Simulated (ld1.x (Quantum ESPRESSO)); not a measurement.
# La: generating and testing a PAW potential

Do these settings give a usable potential? It is generated, then checked for transferability, scattering, ghosts and hardness.

The numbers are computed with ld1.x (Quantum ESPRESSO) 7.5 (PBE, non-relativistic, spin-unpolarised reference atom).

## Step 1: Starting point

The settings as typed:

* element: lanthanum (La, Z = 57)
* type: PAW
* frozen core: [Kr] 4d10
* valence charge: 11
* reference configuration: 4f0 5s2 5p6 5d1 6s1.75 6p0.25
* partial waves: 5s (bound): rcut 2.50, rcutus 2.80 bohr; 6s (bound): rcut 2.50, rcutus 2.80 bohr; 5p (bound): rcut 2.35, rcutus 3.10 bohr; 6p (bound): rcut 2.35, rcutus 3.10 bohr; 5d (bound): rcut 2.25, rcutus 2.60 bohr; 5d channel at 3.85 Ry: rcut 2.25, rcutus 2.60 bohr; 4f (bound, empty): rcut 1.10, rcutus 1.30 bohr; 4f channel at 1.95 Ry: rcut 1.10, rcutus 1.30 bohr
* local potential: all-electron potential smoothed inside 2.90 bohr (lloc = -1)
* core correction: Bessel-smoothed model core inside 1.20 bohr
* augmentation charge: BESSEL, radius 1.15 bohr

The nodes and maxima of the atom's own shells, from an earlier all-electron run, set the scale for the radii.

All-electron outer shells of the reference configuration (PBE, non-relativistic, ld1.x):

```csv
shell,level (eV),outermost node (bohr),outermost maximum (bohr)
4p,-195.68,0.35,0.65
4d,-107.95,0.32,0.67
5s,-36.20,0.81,1.47
5p,-22.61,0.84,1.60
4f,-8.06,–,0.72
5d,-3.93,0.94,2.13
6s,-3.61,1.94,3.98
6p,-1.56,2.23,4.99
```

## Step 2: Generating the potential

Contents of La.in:

```
 &input
   title='La', zed=57., rel=0, dft='PBE', iswitch=3,
   config='[Xe] 4f0 5d1 6s1.75 6p0.25',
   nld=4, rlderiv=3.35, eminld=-5.0, emaxld=5.0, deld=0.02
 /
 &inputp
   pseudotype=3, lpaw=.true., tm=.true., lloc=-1, rcloc=2.90,
   nlcc=.true., new_core_ps=.true., rcore=1.20,
   which_augfun='BESSEL', rmatch_augfun=1.15,
   file_pseudopw='La.UPF', file_wfcaegen='ae.wfc', file_wfcncgen='nc.wfc', file_beta='beta', file_chi='chi', file_wfcusgen='us.wfc'
 /
8
5S  1  0   2.00   0.00  2.50  2.80  0.0
6S  2  0   1.75   0.00  2.50  2.80  0.0
5P  2  1   6.00   0.00  2.35  3.10  0.0
6P  3  1   0.25   0.00  2.35  3.10  0.0
5D  3  2   1.00   0.00  2.25  2.60  0.0
5D  3  2   0.00   3.85  2.25  2.60  0.0
4F  4  3   0.00   0.00  1.10  1.30  0.0
4F  4  3   0.00   1.95  1.10  1.30  0.0
 &test
   configts(1)='4f0 5s2 5p6 5d1 6s1.75 6p0.25'
 /
```

Run with:

```bash
$ ld1.x < La.in > La.out
```

Output in La.out (without the banner and most projector matrices):

```text
     Program LD1 v.7.5
     --------------------------- All-electron run ----------------------------

     La

     atomic number is 57.00
     dft =PBE   lsd =0 sic =0 latt =0  beta=0.20 tr2=1.0E-14
     Exchange-correlation= PBE
                           (   1   4   3   4   0   0   0)
     mesh =1253 r(mesh) = 100.17801 a.u. xmin = -7.00 dx = 0.01250
     1 Ry =  13.60569312 eV

     n l     nl                  e(Ry)          e(Ha)          e(eV)
     1 0     1S 1( 2.00)     -2713.9269     -1356.9635    -36924.8570
     2 0     2S 1( 2.00)      -420.0023      -210.0011     -5714.4221
     2 1     2P 1( 6.00)      -396.7922      -198.3961     -5398.6333
     3 0     3S 1( 2.00)       -89.8183       -44.9092     -1222.0406
     3 1     3P 1( 6.00)       -79.8399       -39.9199     -1086.2768
     4 0     4S 1( 2.00)       -18.0721        -9.0361      -245.8835
     4 1     4P 1( 6.00)       -14.3822        -7.1911      -195.6798
     3 2     3D 1(10.00)       -61.2625       -30.6312      -833.5187
     5 0     5S 1( 2.00)        -2.6608        -1.3304       -36.2014
     5 1     5P 1( 6.00)        -1.6617        -0.8308       -22.6081
     4 2     4D 1(10.00)        -7.9344        -3.9672      -107.9524
     4 3     4F 1( 0.00)        -0.5927        -0.2964        -8.0646
     5 2     5D 1( 1.00)        -0.2890        -0.1445        -3.9316
     6 0     6S 1( 1.75)        -0.2653        -0.1326        -3.6094
     6 1     6P 1( 0.25)        -0.1145        -0.0572        -1.5575

     final scf error:  5.0E-15 reached in  32 iterations

     Etot =  -16446.600344 Ry,   -8223.300172 Ha, -223767.397200 eV

     Ekin =   16441.099306 Ry,    8220.549653 Ha,  223692.551764 eV
     Encl =  -38924.150375 Ry,  -19462.075188 Ha, -529590.045077 eV
     Eh   =    6429.454749 Ry,    3214.727374 Ha,   87477.188261 eV
     Exc  =    -393.004024 Ry,    -196.502012 Ha,   -5347.092148 eV

     normalization and overlap integrals

     s(1S/1S) =  1.000000  <r> =   0.0266  <r2> =    0.0009  r(max) =   0.0178
     s(2S/2S) =  1.000000  <r> =   0.1142  <r2> =    0.0153  r(max) =   0.0972
     s(2P/2P) =  1.000000  <r> =   0.0971  <r2> =    0.0115  r(max) =   0.0757
     s(3S/3S) =  1.000000  <r> =   0.2998  <r2> =    0.1025  r(max) =   0.2744
     s(3P/3P) =  1.000000  <r> =   0.2897  <r2> =    0.0971  r(max) =   0.2610
     s(4S/4S) =  1.000000  <r> =   0.6840  <r2> =    0.5272  r(max) =   0.6341
     s(4P/4P) =  1.000000  <r> =   0.7057  <r2> =    0.5655  r(max) =   0.6502
     s(3D/3D) =  1.000000  <r> =   0.2605  <r2> =    0.0799  r(max) =   0.2111
     s(5S/5S) =  1.000000  <r> =   1.6250  <r2> =    2.9627  r(max) =   1.4651
     s(5P/5P) =  1.000000  <r> =   1.8234  <r2> =    3.7618  r(max) =   1.5991
     s(4D/4D) =  1.000000  <r> =   0.7635  <r2> =    0.6752  r(max) =   0.6666
     s(4F/4F) =  1.000000  <r> =   1.0855  <r2> =    1.5329  r(max) =   0.7185
     s(5D/5D) =  1.000000  <r> =   2.8366  <r2> =    9.6327  r(max) =   2.1318
     s(6S/6S) =  1.000000  <r> =   4.5939  <r2> =   23.8339  r(max) =   3.9827
     s(6P/6P) =  1.000000  <r> =   5.9443  <r2> =   40.3494  r(max) =   4.9876

     ------------------------ End of All-electron run ------------------------

     --------------------- Generating PAW atomic setup --------------------

      Generating local potential from pseudized AE potential:
      Matching radius rcloc =   2.9000

      Local pseudo, rcloc= 2.878 Estimated cut-off energy=     3.02 Ry

      Computing core charge for nlcc:

       r > 1.21 : true rho core
      Core charge pseudized with two Bessel functions
      Integrated core pseudo-charge :  18.81
      Wfc-us  5S rcutus= 2.807  Estimated cut-off energy=     7.18 Ry
      Wfc-us  6S rcutus= 2.807  Estimated cut-off energy=    14.57 Ry
      Wfc-us  5P rcutus= 3.102  Estimated cut-off energy=     9.05 Ry
      Wfc-us  6P rcutus= 3.102  Estimated cut-off energy=    16.87 Ry
      Wfc-us  5D rcutus= 2.604  Estimated cut-off energy=    16.73 Ry
      Wfc-us  5D rcutus= 2.604  Estimated cut-off energy=    15.02 Ry
      Wfc-us  4F rcutus= 1.293  Estimated cut-off energy=    93.88 Ry
      Wfc-us  4F rcutus= 1.293  Estimated cut-off energy=   135.19 Ry

     Required augmentation: BESSEL   radius:    1.150000
     Suggested rho cutoff for augmentation: 115.81 Ry

     Estimated PAW energy = -443.702841 Ryd

     The PAW screened D coefficients
     2.15906     1.77668     0.00000     0.00000     0.00000     0.00000
     0.00000     0.00000
     1.77668     0.95482     0.00000     0.00000     0.00000     0.00000
     0.00000     0.00000
     0.00000     0.00000    -0.48697     0.41020     0.00000     0.00000
     0.00000     0.00000
     0.00000     0.00000     0.41020     0.14687     0.00000     0.00000
     0.00000     0.00000
     0.00000     0.00000     0.00000     0.00000    -0.07518    -0.06278
     0.00000     0.00000
     0.00000     0.00000     0.00000     0.00000    -0.06278     0.36546
     0.00000     0.00000
     0.00000     0.00000     0.00000     0.00000     0.00000     0.00000
    -6.29339    -3.33260
     0.00000     0.00000     0.00000     0.00000     0.00000     0.00000
    -3.33260    -2.50961

     The PAW descreened D coefficients (US)
    -0.21283    -0.61976     0.00000     0.00000     0.00000     0.00000
     0.00000     0.00000
    -0.61976    -0.76556     0.00000     0.00000     0.00000     0.00000
     0.00000     0.00000
     0.00000     0.00000     1.05543    -0.74278     0.00000     0.00000
     0.00000     0.00000
     0.00000     0.00000    -0.74278    -1.14209     0.00000     0.00000
     0.00000     0.00000
     0.00000     0.00000     0.00000     0.00000    -0.10412     0.37316
     0.00000     0.00000
     0.00000     0.00000     0.00000     0.00000     0.37316     0.99779
     0.00000     0.00000
     0.00000     0.00000     0.00000     0.00000     0.00000     0.00000
    -3.70260    -1.66855
     0.00000     0.00000     0.00000     0.00000     0.00000     0.00000
    -1.66855    -1.32945

     ------------------- End of pseudopotential generation -------------------

     [... the all-electron block is printed once more ...]


     Computing logarithmic derivative in   3.36429
     Computing logarithmic derivative in   3.36429
     Computing the partial wave expansion
     R is outside the sphere for l=    0 j= 0.00
     R is outside the sphere for l=    0 j= 0.00
     R is outside the sphere for l=    1 j= 0.00
     R is outside the sphere for l=    1 j= 0.00
     R is outside the sphere for l=    2 j= 0.00
     R is outside the sphere for l=    2 j= 0.00
     R is outside the sphere for l=    3 j= 0.00
     R is outside the sphere for l=    3 j= 0.00

     ---------------------- Testing the pseudopotential ----------------------

     La

     atomic number is 57.00   valence charge is 11.00
     dft = SLA  PW   PBX  PBC   lsd =0 sic =0 latt =0  beta=0.20 tr2=1.0E-14
     mesh =1253 r(mesh) = 100.17801 xmin = -7.00 dx = 0.01250

     n l     nl             e AE (Ry)        e PS (Ry)    De AE-PS (Ry)
     4 3     4F   1( 0.00)       -0.59274       -0.59274       -0.00000
     1 0     5S   1( 2.00)       -2.66076       -2.66076       -0.00000
     2 1     5P   1( 6.00)       -1.66166       -1.66166       -0.00000
     3 2     5D   1( 1.00)       -0.28897       -0.28897       -0.00000
     2 0     6S   1( 1.75)       -0.26529       -0.26529       -0.00000
     3 1     6P   1( 0.25)       -0.11447       -0.11447       -0.00000

     eps = 8.9E-16  iter =  3

     Etot =  -16446.600344 Ry,   -8223.300172 Ha, -223767.397200 eV
     Etotps =  -443.702841 Ry,    -221.851421 Ha,   -6036.884693 eV

     Ekin =     102.499466 Ry,      51.249733 Ha,    1394.576274 eV
     Encl =    -201.476272 Ry,    -100.738136 Ha,   -2741.224333 eV
     Ehrt =      48.277990 Ry,      24.138995 Ha,     656.855515 eV
     Ecxc =    -393.004024 Ry,    -196.502012 Ha,   -5347.092149 eV
     (Ecc =     -47.908295 Ry,     -23.954147 Ha,    -651.825558 eV)

     ---------------------- End of pseudopotential test ----------------------
```

Run time: 2.1 s. Hardware: 1 thread, shared host. This counts the later configuration tests of the new file too.

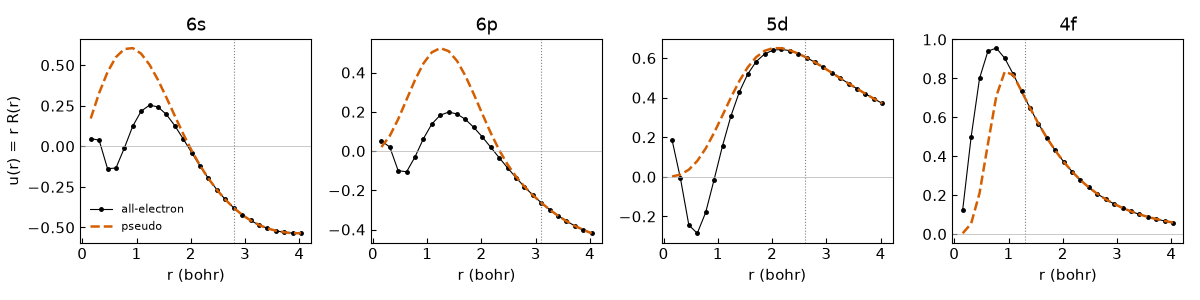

All-electron and pseudo partial waves (6s, 6p, 5d, 4f), with the matching radii dotted. The curves join 26 sampled radii, too few to resolve the innermost nodes.

## Step 3: Transferability test

Contents of La.test.in:

```
 &input
   title='La', zed=57., rel=0, dft='PBE', iswitch=2,
   config='[Xe] 4f0 5d1 6s1.75 6p0.25'
 /
 &test
   file_pseudo='La.UPF', nconf=8,
   configts(1)='4f0 5s2 5p6 5d1 6s1.75 6p0.25',
   configts(2)='4f0 5s2 5p6 5d1 6s2 6p0',
   configts(3)='4f0 5s2 5p6 5d1 6s1 6p0',
   configts(4)='4f0 5s2 5p6 5d1 6s0 6p0',
   configts(5)='4f0 5s2 5p5 5d1 6s2 6p0',
   configts(6)='4f1 5s2 5p6 5d1 6s0 6p0',
   configts(7)='4f0 5s2 5p6 5d0 6s2 6p0',
   configts(8)='4f0 5s2 5p6 5d1 6s1 6p1'
 /
```

Run with:

```bash
$ ld1.x < La.test.in > La.test.out
```

La.test.out, the pseudopotential blocks (excerpt; [...] marks lines left out):

```text
     ---------------------- Testing the pseudopotential ----------------------

     La

     atomic number is 57.00   valence charge is 11.00
     dft =SLA  PW   PBX  PBC   lsd =0 sic =0 latt =0  beta=0.20 tr2=1.0E-14
     mesh =1253 r(mesh) = 100.17801 xmin = -7.00 dx = 0.01250

     n l     nl             e AE (Ry)        e PS (Ry)    De AE-PS (Ry)
     4 3     4F   1( 0.00)       -0.59274       -0.59274       -0.00000
     1 0     5S   1( 2.00)       -2.66076       -2.66076       -0.00000
     2 1     5P   1( 6.00)       -1.66166       -1.66166       -0.00000
     3 2     5D   1( 1.00)       -0.28897       -0.28897       -0.00000
     2 0     6S   1( 1.75)       -0.26529       -0.26529       -0.00000
     3 1     6P   1( 0.25)       -0.11447       -0.11447       -0.00000

     eps = 9.3E-16  iter =  3

     Etot =  -16446.600345 Ry,   -8223.300173 Ha, -223767.397213 eV
     Etotps =  -443.702841 Ry,    -221.851421 Ha,   -6036.884693 eV

     Ekin =     102.499466 Ry,      51.249733 Ha,    1394.576275 eV
     Encl =    -201.476272 Ry,    -100.738136 Ha,   -2741.224334 eV
     Ehrt =      48.277990 Ry,      24.138995 Ha,     656.855515 eV
     Ecxc =    -393.004024 Ry,    -196.502012 Ha,   -5347.092149 eV
     (Ecc =     -47.908295 Ry,     -23.954147 Ha,    -651.825558 eV)

     ---------------------- End of pseudopotential test ----------------------

     ---------------------- Testing the pseudopotential ----------------------

     La

     [...]
     n l     nl             e AE (Ry)        e PS (Ry)    De AE-PS (Ry)
     4 3     4F   1( 0.00)       -0.57462       -0.57522        0.00060
     1 0     5S   1( 2.00)       -2.64267       -2.64270        0.00003
     2 1     5P   1( 6.00)       -1.64381       -1.64461        0.00080
     3 2     5D   1( 1.00)       -0.27410       -0.27425        0.00015
     2 0     6S   1( 2.00)       -0.25541       -0.25534       -0.00007
     3 1     6P   1( 0.00)       -0.10585       -0.10557       -0.00028

     eps = 6.2E-16  iter = 26

     Etot =  -16446.637886 Ry,   -8223.318943 Ha, -223767.907987 eV
     Etotps =  -443.740410 Ry,    -221.870205 Ha,   -6037.395849 eV
     dEtot_ae =      -0.037541 Ry
     dEtot_ps =      -0.037569 Ry,   Delta E=       0.000028 Ry

     [...]
     ---------------------- End of pseudopotential test ----------------------
```

6 tests gave no usable energy difference (4f0 5s2 5p6 5d1 6s1 6p0; 4f0 5s2 5p6 5d1 6s0 6p0; 4f0 5s2 5p5 5d1 6s2 6p0; 4f1 5s2 5p6 5d1 6s0 6p0; others); the test run stopped with "negative rho".

The tests as a table, with energies relative to 4f0 5s2 5p6 5d1 6s1.75 6p0.25.

| valence configuration | charge | ΔE all-electron (eV) | error AE − PS (meV) |
| --- | --- | --- | --- |
| 4f0 5s2 5p6 5d1 6s2 6p0 | 0 | -0.511 | +0.4 |

## Step 4: Logarithmic derivatives

Taken from the files of the generation run. The phase is arctan(r·u′/u) with u = r·R, unwrapped, with energies in Ry. A pole is an energy at which the radial function vanishes at the test radius. The pseudo phase is shifted by a multiple of π to meet the all-electron one at the reference energy. Levels narrower than the energy grid can be missing from the poles. Left out: p, where the overlap operator is not positive , so their phases aren't trusted. The last column is the largest difference on the grid between −1 and +1 Ry.

| channel | radius (bohr) | reference (Ry) | poles AE | poles PS | window around the reference with phases within 0.05 rad (Ry) | largest difference near zero (rad) |
| --- | --- | --- | --- | --- | --- | --- |
| s | 3.36 | -0.27 | -2.61, 2.02 | -2.61, 2.04 | below 4.2 | 0.001 |
| d | 3.36 | -0.29 | 0.21, 4.53 | 0.21, 4.54 | below 2.0 | 0.004 |
| f | 3.36 | -0.59 | -0.57, 2.42 | -0.57, 2.42 | below 4.0 | 0.005 |

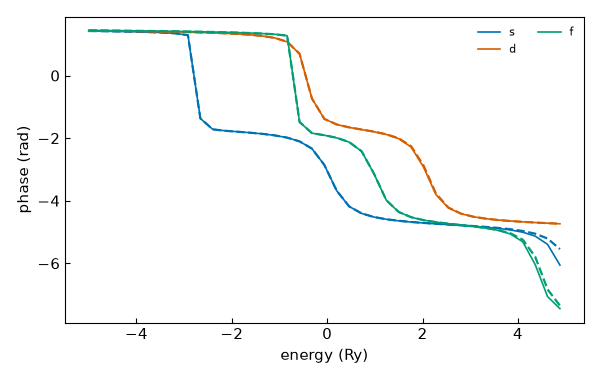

Phases by channel: all-electron solid, pseudo dashed.

## Step 5: Plane-wave convergence, by spherical Bessel functions

This step uses the generator's waves and projectors in a separate script. Basis: spherical Bessel functions vanishing at 20 bohr, q² up to the cutoff; potential fixed at the reference.

No cutoffs are read. The overlap operator is not positive in p (lowest eigenvalue -1.053), so the test is not defined there. The ghost test is not conclusive.

## Step 6: Results

| quantity | value |
| --- | --- |
| cutoffs | not determined |
| bound ghosts | not determined |
| largest test error (AE − PS) | +0.4 meV, for 4f0 5s2 5p6 5d1 6s2 6p0 (6 tests unsolved) |
| largest phase difference near zero energy, channels read | 0.005 rad |
| lowest eigenvalue of the overlap (Bessel basis) | -1.053 (p) |

The overlap operator is not positive definite in p, so a plane-wave run would break down once the basis is large enough. By total energies transferability is very good where solved: the largest error is 0.4 meV on 0.5 eV, for 4f0 5s2 5p6 5d1 6s2 6p0. The test run broke off, so later configurations gave nothing; the verdict rests on few tests. No cutoffs are read. Ghosts could not be judged. Near zero energy the phases of the channels with partial waves that could be evaluated agree within 0.005 rad. A non-relativistic atom is unphysical at this Z; the numbers test the scheme, not the element.
